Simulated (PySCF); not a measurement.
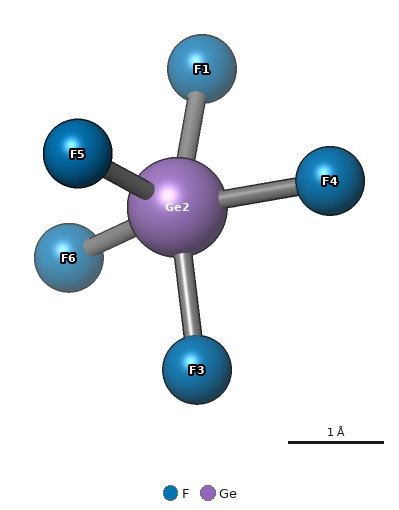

**Figure 1.** The structure as given in the input (ball-and-stick view, seen at a tilt; atoms are numbered from 1 in the order of the input). Sticks mark near contacts. Bond lengths as drawn: F–Ge 1.73 to 1.77 Å.

**Run report: GeF₅ (charge −1), saddle-point search**

- system: GeF₅, charge −1
- method: PBE0-D3(BJ)/def2-SVP saddle search from the GFN2-xTB point and Hessian, gas phase (PySCF 2.14.0)

### The input
```
{"job": {"xc": "PBE0", "basis": "def2-SVP", "kind": "refine"}, "charge": -1, "multiplicity": 1}
F      1.627534    -0.614055    -0.376165
Ge     0.016997     0.008008     0.025428
F     -1.180204     0.825114     1.045744
F      0.621782     1.616672    -0.408672
F     -0.910991    -0.429849    -1.363417
F     -0.175118    -1.405889     1.077083
```

The first line tells a small driver script what to run in PySCF; the rest is the geometry in Å.

Run on 1 CPU thread, shared host.

Launch command:
```bash
OMP_NUM_THREADS=1 python <driver script> task.json out
```

### Output
```
step      E/eV     max force
  0    -70071.69554   0.3731
  1    -70071.69349   0.4972
  2    -70071.69976   0.0206
  3    -70071.69970   0.0211
  4    -70071.69974   0.0098
```

### Trajectory as extended XYZ (Å, eV, eV/Å), 5 frames, from step=0 to step=4
```
6
Properties=species:S:1:pos:R:3:forces:R:3 step=0 energy=-70071.69554
F     1.6275   -0.6141   -0.3762   -0.0710   0.0440   0.0640
Ge    0.0170    0.0080    0.0254    0.1470   0.0720   0.2200
F    -1.1802    0.8251    1.0457    0.0970  -0.0340  -0.0200
F     0.6218    1.6167   -0.4087   -0.0030  -0.0800   0.0680
F    -0.9110   -0.4298   -1.3634   -0.2020  -0.0950  -0.2990
F    -0.1751   -1.4059    1.0771    0.0320   0.0940  -0.0340
6
Properties=species:S:1:pos:R:3:forces:R:3 step=1 energy=-70071.69349
F     1.6207   -0.6087   -0.3700    0.1000  -0.0640  -0.0730
Ge    0.0138    0.0070    0.0203   -0.2250  -0.1020  -0.3390
F    -1.1707    0.8222    1.0432   -0.1190   0.0530   0.0410
F     0.6302    1.6104   -0.3863    0.0170   0.0920  -0.0630
F    -0.9318   -0.4418   -1.3918    0.2700   0.1380   0.3940
F    -0.1621   -1.3891    1.0846   -0.0430  -0.1160   0.0420
6
Properties=species:S:1:pos:R:3:forces:R:3 step=2 energy=-70071.69976
F     1.6258   -0.6105   -0.3703   -0.0120  -0.0010  -0.0020
Ge    0.0144    0.0072    0.0214    0.0100   0.0000   0.0180
F    -1.1735    0.8246    1.0473    0.0050  -0.0050  -0.0090
F     0.6243    1.6131   -0.4003    0.0040   0.0050  -0.0040
F    -0.9207   -0.4355   -1.3768    0.0030   0.0070   0.0020
F    -0.1704   -1.3989    1.0786   -0.0090  -0.0060  -0.0070
6
Properties=species:S:1:pos:R:3:forces:R:3 step=3 energy=-70071.69970
F     1.6234   -0.6118   -0.3744    0.0170  -0.0100  -0.0010
Ge    0.0153    0.0074    0.0228   -0.0060   0.0030  -0.0160
F    -1.1764    0.8234    1.0433   -0.0100   0.0110   0.0150
F     0.6262    1.6141   -0.3976    0.0030  -0.0090   0.0090
F    -0.9199   -0.4352   -1.3753   -0.0020   0.0050  -0.0050
F    -0.1687   -1.3980    1.0812   -0.0030   0.0000  -0.0020
6
Properties=species:S:1:pos:R:3:forces:R:3 step=4 energy=-70071.69974
F     1.6249   -0.6115   -0.3728   -0.0060  -0.0010   0.0030
Ge    0.0151    0.0074    0.0225   -0.0060  -0.0050  -0.0060
F    -1.1757    0.8241    1.0453    0.0070  -0.0010  -0.0020
F     0.6252    1.6135   -0.3990    0.0060   0.0020   0.0050
F    -0.9201   -0.4351   -1.3759    0.0030   0.0070   0.0030
F    -0.1695   -1.3984    1.0800   -0.0040  -0.0010  -0.0030
```

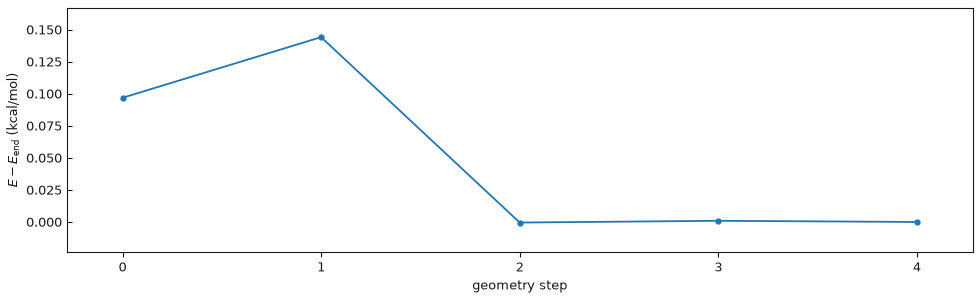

**Figure 2.** Progress of the saddle-point search, step by step (steps are counted from 0).

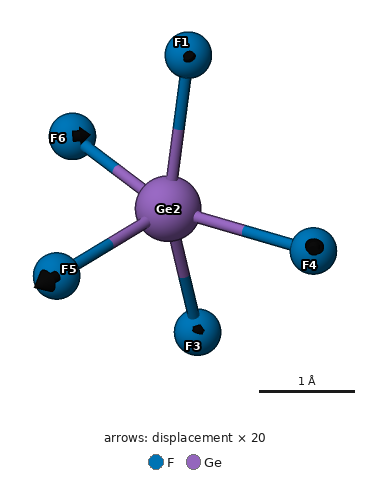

**Figure 3.** The starting structure with the displacements as black arrows, magnified 20 times (ball-and-stick view, seen at a tilt). The two geometries are laid on each other by the best rigid fit. The atom that moves furthest after the best rigid fit is F5 (0.016 Å). Largest moves by element: F 0.016 Å, Ge 0.004 Å. Distances before and after: Ge2–F5 1.727 → 1.740 Å. The energy falls by 0.10 kcal/mol in 4 geometry steps. The largest force component goes from 0.3 to 0.007 eV/Å. (Atoms are counted from 1 in the order of the input.)

### Results in brief

```json
{"quantity": "outcome", "value": "converged"}
{"quantity": "total energy", "value": "−2575.087490 hartree"}
{"quantity": "wall time", "value": "21 s"}
{"quantity": "peak memory", "value": "0.51 GiB"}
```

Hardware: one thread of Arm Neoverse V2. The machine was shared with other jobs.
